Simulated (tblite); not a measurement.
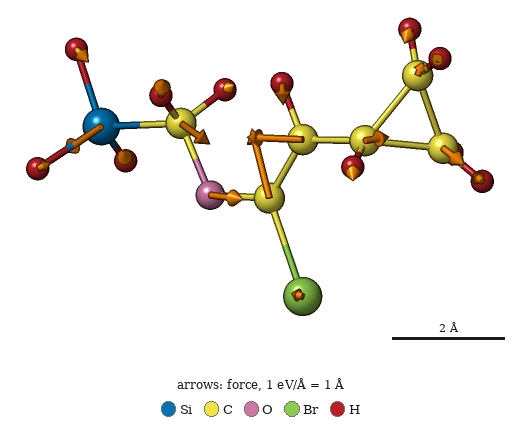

Starting geometry of C6H11BrOSi with the computed forces as orange arrows. A ball-and-stick model, seen at a tilt.

These are results of tblite 0.8.0, GFN2-xTB geometry optimisation, gas phase, not measurements. 

Q: Is this structure relaxed? If not, where do the atoms go?

A: It isn't relaxed: the largest force vector, on a C atom, is 1.32 eV/Å. The final displacements have little in common with the starting forces (cosine between the two patterns 0.09). The energy falls by 6.78 kcal/mol in 171 geometry steps. The atom that moves furthest after the best rigid fit is the Br atom (1.12 Å). Largest moves by element: Br 1.12 Å, H 1.11 Å, C 0.54 Å, O 0.36 Å, Si 0.13 Å. Near-neighbour distances that change, for instance: C–O 1.392 → 1.350 Å, H–Si 1.485 → 1.460 Å, C–Si 1.894 → 1.913 Å, C–H 1.078 → 1.096 Å. Bond angles that change, for instance: Si–C–O 114.1° → 104.3°, O–C–Br 112.9° → 107.6°, Si–C–H 107.5° → 112.5°. Among other motions, torsion angles change about C–C by about 65°.

Run time: the GFN2-xTB geometry optimisation behind this (20 atoms in its input) needed 2.9 s of wall time on one thread of Arm Neoverse N1, with a peak memory of 0.18 GiB. The host was shared, so the time is rough.
